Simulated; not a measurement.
# BeSi3: candidate structures, part 2 of 3

Which of 2 starting structures gives the lowest energy for BeSi3? Each is relaxed alike.

DFT PBE, scalar-relativistic, plane waves, PAW. Earlier steps stand in the parts before.

### Step 5. Random kick, then relaxation (candidate A)

Atoms are moved at random (σ = 0.15 Å a coordinate) and the cell is strained at random by about 1.5 %.

Input file input.yaml:

```yaml
crystal:
  lattice:
    - [-0.007482292, 3.6732922379, -0.0605985472]
    - [-0.098014055, -0.0605985472, 3.7697679507]
    - [7.4021782218, -0.0149645839, -0.1960281099]
  atoms:
    - { symbol: Be, position: [0.0715541019, 0.9336913285, 0.0071879154] }
    - { symbol: Be, position: [0.9977845678, 0.0592902059, 0.5054742214] }
    - { symbol: Si, position: [0.5279836505, 0.5542984831, 0.4875458324] }
    - { symbol: Si, position: [0.4548054296, 0.4537909739, 0.991399055] }
    - { symbol: Si, position: [-0.0035146447, 0.4642080496, 0.2418110912] }
    - { symbol: Si, position: [-0.0336192864, 0.5240078088, 0.747083543] }
    - { symbol: Si, position: [0.501603077, 0.0153364188, 0.2593927186] }
    - { symbol: Si, position: [0.4834031044, -0.0046232686, 0.7601056228] }
basis:
  ecutwfc: 420
kpoints:
  mp_grid: { grid: [6, 6, 4] }
hamiltonian:
  xc: pbe
scf:
  occupations: { method: gaussian, width: 0.1 }
output:
  forces: true
  stress: true
  eigenvalues: true
relax:
  adjacent_minimum: "off"
  f_tol: 0.015
  max_steps: 120
  cell: { stress_tol: 0.15 }
```

Run with:

```sh
$ dft run input.yaml --threads 1 --pin off --max-ram 2560MiB --backend cpu --events-out ev --progress --plain --runs-dir out
```

What it wrote:

```text
Warning: RAYON_NUM_THREADS=1 ignored (pool sized by the plan → 1); use --threads N
Engine: dft, x86_64-unknown-linux-gnu
Pseudopotentials: kind: paw
Pseudopotential: Be, paw, valence charge 2, recommended cutoff 420 eV (normal), Be.paw
Pseudopotential: Si, paw, valence charge 4, recommended cutoff 420 eV (normal), Si.paw
Functional definition: PBE
  parameter kappa = 0.804
  parameter beta = 0.06672455060314922
  exchange = pbe_x(kappa = kappa, mu = beta*pi^2/3)
  correlation = pbe_c(beta = beta)
Crystal: 8 atoms, lattice volume = 102.403 Å³
Basis set: ecut = 420 eV, 2001 PW (Γ), exchange–correlation on 50×54×100 points (8 copies of the dense FFT grid, shifted against one another)
Bands: 22, of which v1, the nominal top of the filled ones, is band 14 counted from 1 (13 counted from 0)
Symmetry: 1 space group operations
Space group: P1 (ITA 1), of the structure as read, at distance tolerance 4.7e-5 Å
k-points: 76 of 144 (time reversal used)
Non-local potential: Be, projectors of the file, l = 0: 2, l = 1: 2, l = 2: 1
Non-local potential: Si, projectors of the file, l = 0: 2, l = 1: 2, l = 2: 2
PAW form: soft (Blöchl's): semilocal exchange-correlation on the pseudo side does not see the compensation charge
PAW one-centre angular grid: Be, 110 points (default); XC on 64 Gauss nodes
PAW one-centre angular grid: Si, 110 points (default); XC on 64 Gauss nodes
Initial density: superposition of atomic densities (neutral atoms: chi_scale 0, normalization atom), corrected by the library's trained network
Initial wavefunctions: pseudopotential atomic-orbital guess
Functional: x = pbe(κ = 0.804, μ = 0.2195149727645171), c = pbe(β = 0.06672455060314922)
SCF iter   1: F=—  HF=-3996.180338 eV  |F-HF|=—  |Δ(HF+E_count)|=         —  Δρ=3.25e-3  dr2=1.33e-2  ethr=1.77e-3  ⟨swp⟩=7.1  Hψ=10332  notcnv=0  defer=9
preconditioner: auto → Kerker (q_TF=auto, 2.198 Å⁻¹)  [metal: Δε(μ)=0.030 eV  Ē_g=8.340 eV  σ=0.100 eV  W_gap=0.17  n_scr=16 (ndim 8)  ℏωp=19.4 eV  f_vac=0.000  D(μ)=2.90/eV (n_scr^D=16)]
SCF iter   2: F=—  HF=-3996.178924 eV  |F-HF|=—  |Δ(HF+E_count)|=   1.41e-3  Δρ=2.10e-3  dr2=6.18e-3  ethr=4.76e-5  ⟨swp⟩=1.7  Hψ=2505  notcnv=0  defer=14
SCF iter   3: F=—  HF=-3996.177891 eV  |F-HF|=—  |Δ(HF+E_count)|=   1.03e-3  Δρ=5.33e-4  dr2=6.50e-4  ethr=2.21e-5  ⟨swp⟩=2.1  Hψ=2415  notcnv=0  defer=14
SCF iter   4: F=—  HF=-3996.177694 eV  |F-HF|=—  |Δ(HF+E_count)|=   1.97e-4  Δρ=2.25e-4  dr2=1.05e-4  ethr=2.32e-6  ⟨swp⟩=2.2  Hψ=2451  notcnv=0  defer=14
SCF iter   5: F=—  HF=-3996.177658 eV  |F-HF|=—  |Δ(HF+E_count)|=   3.56e-5  Δρ=1.50e-5  dr2=1.92e-7  ethr=3.76e-7  ⟨swp⟩=2.3  Hψ=2399  notcnv=0  defer=14
SCF iter   6: F=—  HF=-3996.177682 eV  |F-HF|=—  |Δ(HF+E_count)|=   2.44e-5  Δρ=4.34e-6  dr2=2.26e-8  ethr=3.57e-10  ⟨swp⟩=8.9  Hψ=8347  notcnv=0
SCF iter   7: F=-3996.177682 eV  HF=-3996.177682 eV  |F-HF|=1.16e-9  |Δ(HF+E_count)|=   2.18e-9  Δρ=8.67e-7  dr2=1.58e-9  ethr=8.06e-11  ⟨swp⟩=1.8  Hψ=4739  notcnv=0
SCF 1 converged in 7 iterations: F = -3996.177682 eV  dr2 = 1.58e-9
relax step   1: F+E_penalty+E_count = -3996.17768248 eV  Δ(F+E_penalty+E_count) = +0.000e0 eV  max|allowed force component| = 6.192e-1 eV/Å  Δτ_max = 0.0000 Å  P = +3.144 GPa  Ω = 102.403 Å³  (7 SCF iters, dr2 threshold 1.00e-7 eV, accepted)
Crystal: 8 atoms, lattice volume = 103.362 Å³
Basis set: ecut = 420 eV, 2011 PW (Γ), exchange–correlation on 50×54×100 points (8 copies of the dense FFT grid, shifted against one another)
Initial density: handed on by an earlier stage of this run
Initial wavefunctions: those handed on with the density
iter 1 solved again at ethr=1.04e-4 eV; its pass at ethr=3.10e-3 eV (dr2=2.92e-2 eV) is discarded
SCF iter   1: F=—  HF=-3996.357160 eV  |F-HF|=—  |Δ(HF+E_count)|=         —  Δρ=3.64e-3  dr2=2.92e-2  ethr=1.04e-4  ⟨swp⟩=1.1  Hψ=10947  notcnv=0
preconditioner: auto → Kerker (q_TF=auto, 2.195 Å⁻¹)  [metal: Δε(μ)=0.008 eV  Ē_g=8.282 eV  σ=0.100 eV  W_gap=0.05  n_scr=16 (ndim 8)  ℏωp=19.3 eV  f_vac=0.000  D(μ)=2.57/eV (n_scr^D=16)]
SCF iter   2: F=—  HF=-3996.351215 eV  |F-HF|=—  |Δ(HF+E_count)|=   5.95e-3  Δρ=2.13e-3  dr2=9.20e-3  ethr=1.04e-4  ⟨swp⟩=1.0  Hψ=1672  notcnv=0
SCF iter   3: F=—  HF=-3996.348453 eV  |F-HF|=—  |Δ(HF+E_count)|=   2.76e-3  Δρ=2.19e-4  dr2=5.45e-5  ethr=3.29e-5  ⟨swp⟩=2.7  Hψ=2627  notcnv=0
SCF iter   4: F=—  HF=-3996.348366 eV  |F-HF|=—  |Δ(HF+E_count)|=   8.72e-5  Δρ=2.98e-5  dr2=7.96e-7  ethr=2.86e-9  ⟨swp⟩=5.6  Hψ=9815  notcnv=0
SCF iter   5: F=-3996.348366 eV  HF=-3996.348366 eV  |F-HF|=1.18e-9  |Δ(HF+E_count)|=   1.17e-7  Δρ=3.73e-6  dr2=1.14e-8  ethr=2.84e-9  ⟨swp⟩=2.0  Hψ=5487  notcnv=0
SCF 2 converged in 5 iterations: F = -3996.348366 eV  dr2 = 1.14e-8
relax step   2: F+E_penalty+E_count = -3996.34836609 eV  Δ(F+E_penalty+E_count) = -1.707e-1 eV  max|allowed force component| = 4.005e-1 eV/Å  Δτ_max = 0.0430 Å  P = +1.463 GPa  Ω = 103.362 Å³  energy of the carried Pulay correction = -1.959e-4 eV  (5 SCF iters, dr2 threshold 8.00e-7 eV, accepted)
Crystal: 8 atoms, lattice volume = 104.082 Å³
Basis set: ecut = 420 eV, 2027 PW (Γ), exchange–correlation on 50×54×100 points (8 copies of the dense FFT grid, shifted against one another)
iter 1 solved again at ethr=2.47e-4 eV; its pass at ethr=3.10e-3 eV (dr2=6.92e-2 eV) is discarded
SCF iter   1: F=—  HF=-3996.465172 eV  |F-HF|=—  |Δ(HF+E_count)|=         —  Δρ=5.69e-3  dr2=7.29e-2  ethr=2.47e-4  ⟨swp⟩=1.1  Hψ=11366  notcnv=0
preconditioner: auto → Kerker (q_TF=auto, 2.192 Å⁻¹)  [metal: Δε(μ)=0.014 eV  Ē_g=8.236 eV  σ=0.100 eV  W_gap=0.08  n_scr=16 (ndim 8)  ℏωp=19.3 eV  f_vac=0.000  D(μ)=2.43/eV (n_scr^D=16)]
SCF iter   2: F=—  HF=-3996.449739 eV  |F-HF|=—  |Δ(HF+E_count)|=   1.54e-2  Δρ=3.33e-3  dr2=2.36e-2  ethr=2.47e-4  ⟨swp⟩=1.0  Hψ=1672  notcnv=0
SCF iter   3: F=—  HF=-3996.442220 eV  |F-HF|=—  |Δ(HF+E_count)|=   7.52e-3  Δρ=3.25e-4  dr2=1.21e-4  ethr=8.44e-5  ⟨swp⟩=2.7  Hψ=2623  notcnv=0
SCF iter   4: F=—  HF=-3996.442154 eV  |F-HF|=—  |Δ(HF+E_count)|=   6.59e-5  Δρ=3.56e-5  dr2=1.12e-6  ethr=4.31e-7  ⟨swp⟩=2.4  Hψ=2717  notcnv=0
SCF iter   5: F=-3996.442153 eV  HF=-3996.442153 eV  |F-HF|=1.28e-10  |Δ(HF+E_count)|=   1.49e-7  Δρ=5.00e-6  dr2=1.96e-8  ethr=2.86e-9  ⟨swp⟩=6.8  Hψ=7998  notcnv=0
SCF 3 converged in 5 iterations: F = -3996.442153 eV  dr2 = 1.96e-8
relax step   3: F+E_penalty+E_count = -3996.44215348 eV  Δ(F+E_penalty+E_count) = -9.379e-2 eV  max|allowed force component| = 1.212e-1 eV/Å  Δτ_max = 0.0977 Å  P = +0.307 GPa  Ω = 104.082 Å³  energy of the carried Pulay correction = -3.419e-4 eV  (5 SCF iters, dr2 threshold 8.00e-7 eV, accepted)
[... from here on, the SCF cycles and remarks between the steps are left out ...]
relax step   4: F+E_penalty+E_count = -3996.55816352 eV  Δ(F+E_penalty+E_count) = -1.160e-1 eV  max|allowed force component| = 1.934e-1 eV/Å  Δτ_max = 0.2000 Å  P = +1.162 GPa  Ω = 104.642 Å³  energy of the carried Pulay correction = -4.547e-4 eV  (5 SCF iters, dr2 threshold 8.00e-7 eV, accepted)
relax step   5: F+E_penalty+E_count = -3996.63314542 eV  Δ(F+E_penalty+E_count) = -7.498e-2 eV  max|allowed force component| = 1.731e-1 eV/Å  Δτ_max = 0.0395 Å  P = +0.206 GPa  Ω = 106.146 Å³  energy of the carried Pulay correction = -7.546e-4 eV  (5 SCF iters, dr2 threshold 8.00e-7 eV, accepted)
relax step   6: F+E_penalty+E_count = -3996.76470959 eV  Δ(F+E_penalty+E_count) = -1.316e-1 eV  max|allowed force component| = 3.167e-1 eV/Å  Δτ_max = 0.1057 Å  P = -0.556 GPa  Ω = 108.233 Å³  energy of the carried Pulay correction = -1.164e-3 eV  (5 SCF iters, dr2 threshold 8.00e-7 eV, accepted)
relax step   7: F+E_penalty+E_count = -3996.83388885 eV  Δ(F+E_penalty+E_count) = -6.918e-2 eV  max|allowed force component| = 7.341e-1 eV/Å  Δτ_max = 0.1916 Å  P = +0.672 GPa  Ω = 109.406 Å³  energy of the carried Pulay correction = -1.390e-3 eV  (5 SCF iters, dr2 threshold 8.00e-7 eV, accepted)
relax step   8: F+E_penalty+E_count = -3997.01308002 eV  Δ(F+E_penalty+E_count) = -1.792e-1 eV  max|allowed force component| = 3.070e-1 eV/Å  Δτ_max = 0.2000 Å  P = +0.703 GPa  Ω = 110.671 Å³  energy of the carried Pulay correction = -1.631e-3 eV  (5 SCF iters, dr2 threshold 8.00e-7 eV, accepted)
relax step   9: F+E_penalty+E_count = -3997.08471818 eV  Δ(F+E_penalty+E_count) = -7.164e-2 eV  max|allowed force component| = 2.222e-1 eV/Å  Δτ_max = 0.1936 Å  P = +0.053 GPa  Ω = 112.773 Å³  energy of the carried Pulay correction = -2.026e-3 eV  (5 SCF iters, dr2 threshold 8.00e-7 eV, accepted)
relax step  10: F+E_penalty+E_count = -3997.14240254 eV  Δ(F+E_penalty+E_count) = -5.768e-2 eV  max|allowed force component| = 2.788e-1 eV/Å  Δτ_max = 0.1610 Å  P = -0.814 GPa  Ω = 114.639 Å³  energy of the carried Pulay correction = -2.370e-3 eV  (5 SCF iters, dr2 threshold 8.00e-7 eV, accepted)
relax step  11: F+E_penalty+E_count = -3997.18325990 eV  Δ(F+E_penalty+E_count) = -4.086e-2 eV  max|allowed force component| = 2.503e-1 eV/Å  Δτ_max = 0.1403 Å  P = -0.481 GPa  Ω = 114.940 Å³  energy of the carried Pulay correction = -2.425e-3 eV  (5 SCF iters, dr2 threshold 8.00e-7 eV, accepted)
relax step  12: F+E_penalty+E_count = -3997.20900433 eV  Δ(F+E_penalty+E_count) = -2.574e-2 eV  max|allowed force component| = 1.534e-1 eV/Å  Δτ_max = 0.2000 Å  P = +0.300 GPa  Ω = 113.800 Å³  energy of the carried Pulay correction = -2.216e-3 eV  (5 SCF iters, dr2 threshold 8.00e-7 eV, accepted)
relax step  13: F+E_penalty+E_count = -3997.31781136 eV  Δ(F+E_penalty+E_count) = -1.088e-1 eV  max|allowed force component| = 2.438e-1 eV/Å  Δτ_max = 0.2000 Å  P = -0.516 GPa  Ω = 115.755 Å³  energy of the carried Pulay correction = -2.573e-3 eV  (6 SCF iters, dr2 threshold 8.00e-7 eV, accepted)
relax step  14: F+E_penalty+E_count = -3997.42251861 eV  Δ(F+E_penalty+E_count) = -1.047e-1 eV  max|allowed force component| = 2.739e-1 eV/Å  Δτ_max = 0.1966 Å  P = -0.394 GPa  Ω = 116.339 Å³  energy of the carried Pulay correction = -2.679e-3 eV  (6 SCF iters, dr2 threshold 8.00e-7 eV, accepted)
relax step  15: F+E_penalty+E_count = -3997.29613401 eV  Δ(F+E_penalty+E_count) = +1.264e-1 eV  max|allowed force component| = 7.115e-1 eV/Å  Δτ_max = 0.1608 Å  P = +1.379 GPa  Ω = 114.792 Å³  energy of the carried Pulay correction = -2.398e-3 eV  (5 SCF iters, dr2 threshold 8.00e-7 eV, rejected (line search))
relax step  16: F+E_penalty+E_count = -3997.49649445 eV  Δ(F+E_penalty+E_count) = -7.398e-2 eV  max|allowed force component| = 2.113e-1 eV/Å  Δτ_max = 0.0980 Å  P = -0.418 GPa  Ω = 116.284 Å³  energy of the carried Pulay correction = -2.669e-3 eV  (7 SCF iters, accepted)
relax step  17: F+E_penalty+E_count = -3997.57109487 eV  Δ(F+E_penalty+E_count) = -7.460e-2 eV  max|allowed force component| = 1.786e-1 eV/Å  Δτ_max = 0.0975 Å  P = -0.346 GPa  Ω = 115.765 Å³  energy of the carried Pulay correction = -2.575e-3 eV  (5 SCF iters, dr2 threshold 8.00e-7 eV, accepted)
relax step  18: F+E_penalty+E_count = -3997.67960510 eV  Δ(F+E_penalty+E_count) = -1.085e-1 eV  max|allowed force component| = 2.711e-1 eV/Å  Δτ_max = 0.1480 Å  P = -0.243 GPa  Ω = 115.001 Å³  energy of the carried Pulay correction = -2.436e-3 eV  (5 SCF iters, dr2 threshold 8.00e-7 eV, accepted)
Crystal: 8 atoms, lattice volume = 113.247 Å³
Basis set: ecut = 420 eV, 2231 PW (Γ), exchange–correlation on 50×54×100 points (8 copies of the dense FFT grid, shifted against one another)
iter 1 solved again at ethr=7.03e-4 eV; its pass at ethr=3.10e-3 eV (dr2=1.97e-1 eV) is discarded
SCF iter   1: F=—  HF=-3997.693080 eV  |F-HF|=—  |Δ(HF+E_count)|=         —  Δρ=1.24e-2  dr2=2.02e-1  ethr=7.03e-4  ⟨swp⟩=1.0  Hψ=12384  notcnv=0
preconditioner: auto → Kerker (q_TF=auto, 2.161 Å⁻¹)  [metal: Δε(μ)=0.038 eV  Ē_g=8.045 eV  σ=0.100 eV  W_gap=0.21  n_scr=18 (ndim 8)  ℏωp=18.5 eV  f_vac=0.000  D(μ)=1.52/eV (n_scr^D=4)]
SCF iter   2: F=—  HF=-3997.661868 eV  |F-HF|=—  |Δ(HF+E_count)|=   3.12e-2  Δρ=7.22e-3  dr2=6.57e-2  ethr=7.03e-4  ⟨swp⟩=1.0  Hψ=1672  notcnv=0
SCF iter   3: F=—  HF=-3997.648723 eV  |F-HF|=—  |Δ(HF+E_count)|=   1.31e-2  Δρ=6.63e-4  dr2=5.52e-4  ethr=2.35e-4  ⟨swp⟩=2.6  Hψ=2709  notcnv=0
SCF iter   4: F=—  HF=-3997.648702 eV  |F-HF|=—  |Δ(HF+E_count)|=   2.16e-5  Δρ=1.06e-4  dr2=1.74e-5  ethr=1.97e-6  ⟨swp⟩=2.2  Hψ=2745  notcnv=0
SCF iter   5: F=—  HF=-3997.648705 eV  |F-HF|=—  |Δ(HF+E_count)|=   3.24e-6  Δρ=3.16e-5  dr2=1.43e-6  ethr=2.86e-9  ⟨swp⟩=8.2  Hψ=8956  notcnv=0
SCF iter   6: F=-3997.648706 eV  HF=-3997.648706 eV  |F-HF|=4.88e-9  |Δ(HF+E_count)|=   6.00e-7  Δρ=4.52e-6  dr2=3.03e-8  ethr=2.86e-9  ⟨swp⟩=5.0  Hψ=6797  notcnv=0
SCF 19 converged in 6 iterations: F = -3997.648706 eV  dr2 = 3.03e-8
relax step  19: F+E_penalty+E_count = -3997.64870566 eV  Δ(F+E_penalty+E_count) = +3.090e-2 eV  max|allowed force component| = 6.454e-1 eV/Å  Δτ_max = 0.1952 Å  P = +1.651 GPa  Ω = 113.247 Å³  energy of the carried Pulay correction = -2.114e-3 eV  (6 SCF iters, dr2 threshold 8.00e-7 eV, rejected (line search))
Crystal: 8 atoms, lattice volume = 114.411 Å³
Basis set: ecut = 420 eV, 2249 PW (Γ), exchange–correlation on 50×54×100 points (8 copies of the dense FFT grid, shifted against one another)
iter 1 solved again at ethr=3.51e-4 eV; its pass at ethr=3.10e-3 eV (dr2=9.84e-2 eV) is discarded
SCF iter   1: F=—  HF=-3997.784711 eV  |F-HF|=—  |Δ(HF+E_count)|=         —  Δρ=8.05e-3  dr2=9.52e-2  ethr=3.51e-4  ⟨swp⟩=1.0  Hψ=11758  notcnv=0
preconditioner: auto → Kerker (q_TF=auto, 2.158 Å⁻¹)  [metal: Δε(μ)=0.046 eV  Ē_g=7.966 eV  σ=0.100 eV  W_gap=0.25  n_scr=18 (ndim 8)  ℏωp=18.4 eV  f_vac=0.000  D(μ)=2.12/eV (n_scr^D=10)]
Step cancelled. What follows is not a result of the run: it is the report of the last solve that finished, which converged after 6 SCF iterations.
Free energy (F): -3997.648706 eV
Harris-Foulkes:  -3997.648706 eV  (|F-HF|=4.88e-9)
Internal energy: -3997.640688 eV  (E = F + TS)
E sigma→0 (E₀):  -3997.644697 eV
Entropy (-TS):   -0.008018 eV (-1.002 meV/atom)
Fermi energy:    8.742194 eV
--- Per-component energies (eV) ---
  E_band       = 95.827853
  E_kinetic    = 286.083035
  E_local      = -49.603274  (includes V_loc(G=0)·N_el)
  E_nonlocal   = 163.191133
  E_hartree    = 18.963276
  E_xc         = -373.315727
  E_vxc        = -325.693805  (∫ρ·V_xc dr)
  E_paw        = -3194.026177  (= ΣΔE_a)
  E_vpaw       = -16.074931  (= ΣTr[D̂ρ^β])
  E_aug_tail   = 0.000070  (compensation charges beyond the density's cutoff)
  E_ewald      = -848.933024
  E_smearing   = -0.008018  (= −TS)
  E_closure    = 0.000000  (closes the sum)
  Σ components = -3997.648706   (vs F -3997.648706, Δ=0.00e0)
--- Forces (eV/Å), atoms counted from 1 ---
  atom   1  Be     0.04019556    -0.38634501     0.01738812
  atom   2  Be    -0.01700453     0.01835473    -0.03529948
  atom   3  Si    -0.09678309    -0.05476812    -0.06232525
  atom   4  Si    -0.15224734    -0.04786031    -0.08818565
  atom   5  Si     0.58643183     0.34257623     0.35985122
  atom   6  Si     0.64534983    -0.32034412    -0.41299490
  atom   7  Si    -0.44744254     0.52758297     0.49174068
  atom   8  Si    -0.55850446    -0.07919282    -0.27016208
  max |Σ_I F_I| component: 1.27e-5 eV/Å
--- Stress (GPa, compression-positive) ---
        2.808481       1.137446      -0.626555
        1.137446      -0.200169       0.524116
       -0.626555       0.524116       2.256459
  P = ⅓ Tr σ = 1.6216 GPa (16.216 kbar)
--- Band table (eV; the first three rows and the last of 76) ---
  k-point 0: bands = ["-4.5511", "-1.9775", "-0.9134", "2.3331", "2.3428", "4.2502", "4.4476", "5.0647", "5.9441", "6.0102", "6.0420", "6.7715", "7.6878", "8.3723", "8.6372", "9.2833", "9.8078", "11.7472", "11.8305", "13.0799", "13.1062", "13.2931"]
  k-point 1: bands = ["-4.3590", "-2.8660", "0.2967", "2.4670", "2.5030", "3.5800", "3.9809", "4.6381", "5.7706", "5.8320", "6.9931", "7.0223", "7.1258", "7.3912", "9.6547", "9.9949", "11.4465", "11.5571", "11.7052", "12.1326", "12.9577", "13.2019"]
  k-point 2: bands = ["-3.8062", "-3.7691", "2.0418", "2.0755", "2.7679", "2.8137", "3.6061", "3.6566", "6.0335", "6.0506", "6.4335", "6.4829", "8.0042", "8.0229", "9.8592", "10.0251", "11.7951", "11.8207", "11.9672", "12.1096", "12.8753", "12.9853"]
  k-point 75: bands = ["-0.9111", "-0.8842", "-0.1892", "-0.1128", "0.6853", "0.7878", "2.4502", "2.4782", "5.8120", "5.8989", "6.2136", "6.2735", "6.7707", "6.8641", "8.8649", "8.9462", "12.3514", "12.4497", "13.2984", "13.4566", "14.3809", "14.4773"]
End of that report.
Error: SIGTERM received: cancelled by the caller after 1 completed SCF iterations
```

Run time: 2.7 min. Hardware: 1 thread of Intel Xeon 6975P-C (Granite Rapids), shared host.

It was stopped at the time limit.

### Step 6. Candidate B: A15 type (Pm-3n, No. 223)

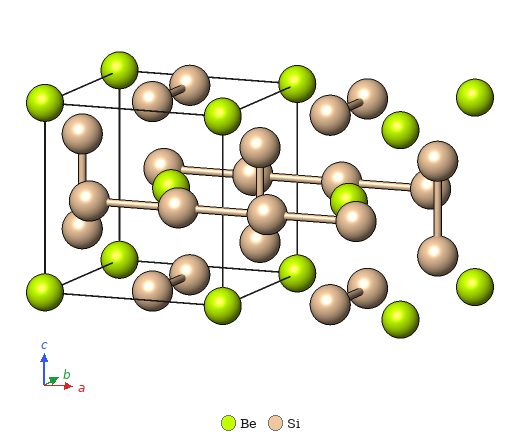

The start of candidate B, seen slightly off an axis (beryllium green, silicon light orange); 2×1×1 cells, with atoms on the faces drawn twice.

```cif
data_structure
_symmetry_space_group_name_H-M 'Pm-3n'
_symmetry_Int_Tables_number 223
_cell_length_a 4.7667
_cell_length_b 4.7667
_cell_length_c 4.7667
_cell_angle_alpha 90.000
_cell_angle_beta 90.000
_cell_angle_gamma 90.000
_cell_volume 108.31
loop_
_atom_site_label
_atom_site_type_symbol
_atom_site_symmetry_multiplicity
_atom_site_Wyckoff_symbol
_atom_site_fract_x
_atom_site_fract_y
_atom_site_fract_z
_atom_site_occupancy
Be1 Be 2 a 0.00000 0.00000 0.00000 1
Si1 Si 6 c 0.00000 0.50000 0.25000 1
```

### Step 7. Quick check of gap, pressure and forces (candidate B)

Input file input.yaml:

```yaml
crystal:
  lattice:
    - [4.7667422751, 0.0, 0.0]
    - [0.0, 4.7667422751, 0.0]
    - [0.0, 0.0, 4.7667422751]
  atoms:
    - { symbol: Be, position: [0.0, 0.0, 0.0] }
    - { symbol: Be, position: [0.5, 0.5, 0.5] }
    - { symbol: Si, position: [0.0, 0.5, 0.25] }
    - { symbol: Si, position: [0.0, 0.5, 0.75] }
    - { symbol: Si, position: [0.25, 0.0, 0.5] }
    - { symbol: Si, position: [0.75, 0.0, 0.5] }
    - { symbol: Si, position: [0.5, 0.75, 0.0] }
    - { symbol: Si, position: [0.5, 0.25, 0.0] }
basis:
  ecutwfc: 420
kpoints:
  mp_grid: { grid: [4, 4, 4] }
hamiltonian:
  xc: pbe
scf:
  occupations: { method: gaussian, width: 0.1 }
  lower_state_search: "off"
output:
  forces: true
  stress: true
  eigenvalues: true
```

Run with:

```sh
$ dft run input.yaml --threads 1 --pin off --max-ram 2560MiB --backend cpu --events-out ev --progress --plain --runs-dir out
```

What it wrote, shortened:

```text
[...]
SCF converged after 6 iterations
Free energy (F): -3995.862641 eV
[...]
E sigma→0 (E₀):  -3995.858166 eV
Entropy (-TS):   -0.008949 eV (-1.119 meV/atom)
Fermi energy:    9.701655 eV
[...]
--- Forces (eV/Å), atoms counted from 1 ---
  atom   1  Be    -0.00000000     0.00000000     0.00000000
  atom   2  Be    -0.00000000    -0.00000000     0.00000000
  atom   3  Si     0.00000000     0.00000000     0.00000000
[...]
--- Stress (GPa, compression-positive) ---
       -2.003801      -0.000000       0.000000
        0.000000      -2.003801       0.000000
        0.000000       0.000000      -2.003801
  P = ⅓ Tr σ = -2.0038 GPa (-20.038 kbar)
--- Band table (eV; the first three rows and the last of 10) ---
  k-point 0: bands = ["-4.1120", "0.9145", "0.9145", "2.4354", "2.4354", "2.4354", "3.9562", "6.1142", "6.1142", "8.0596", "8.0596", "8.0596", "8.3698", "8.3698", "8.3698", "8.9933", "8.9933", "8.9933", "11.7579", "13.1881", "14.0688", "14.0688"]
[...]
```

Wall time 0.87 s (1 thread of Intel Xeon 6975P-C (Granite Rapids), shared host); peak memory 0.36 GiB.

The probe gives pressure -2.0 GPa, largest force 0.00 eV/Å, gap on this mesh none (metal). By this gap the next run takes a mesh of 8×8×8.

[end of part 2 of 3]
